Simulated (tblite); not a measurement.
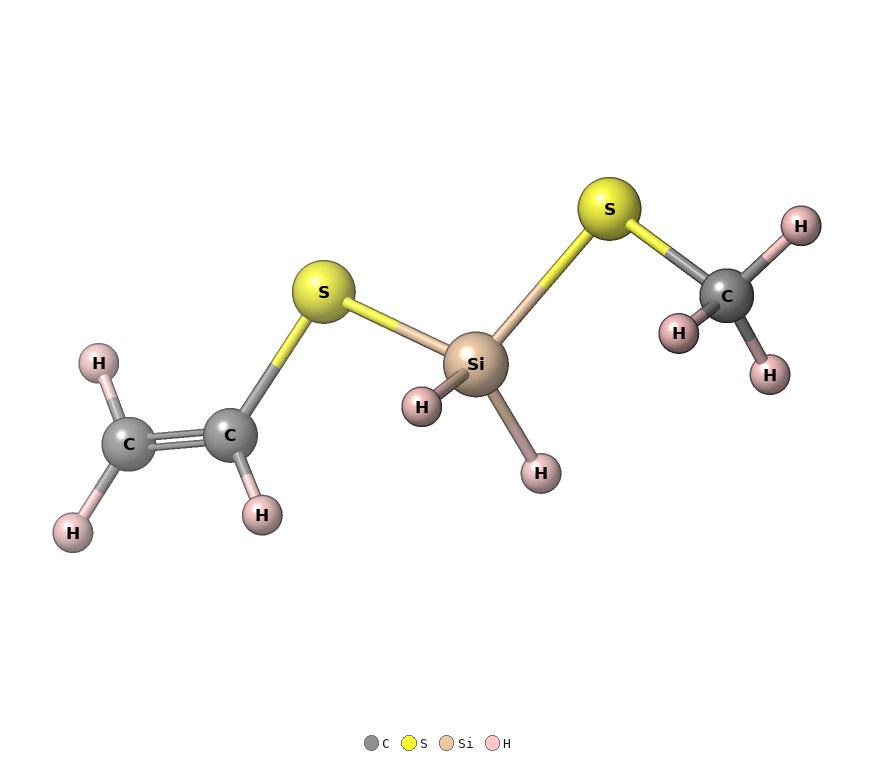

Orthographic view. Atoms fade into the background with distance from the viewer. Computed geometry: GFN2-xTB optimisation. A GFN2-xTB frequency run at this geometry shows a minimum.

Q: Give the standard InChI.

A: InChI=1S/C3H8S2Si/c1-3-5-6-4-2/h3H,1,6H2,2H3

Timing: the GFN2-xTB harmonic vibrations run behind this (14 atoms in its input) needed 0.5 s of wall time on one thread of Arm Neoverse V1, with a peak memory of 0.18 GiB. The host was shared, so the time is rough.
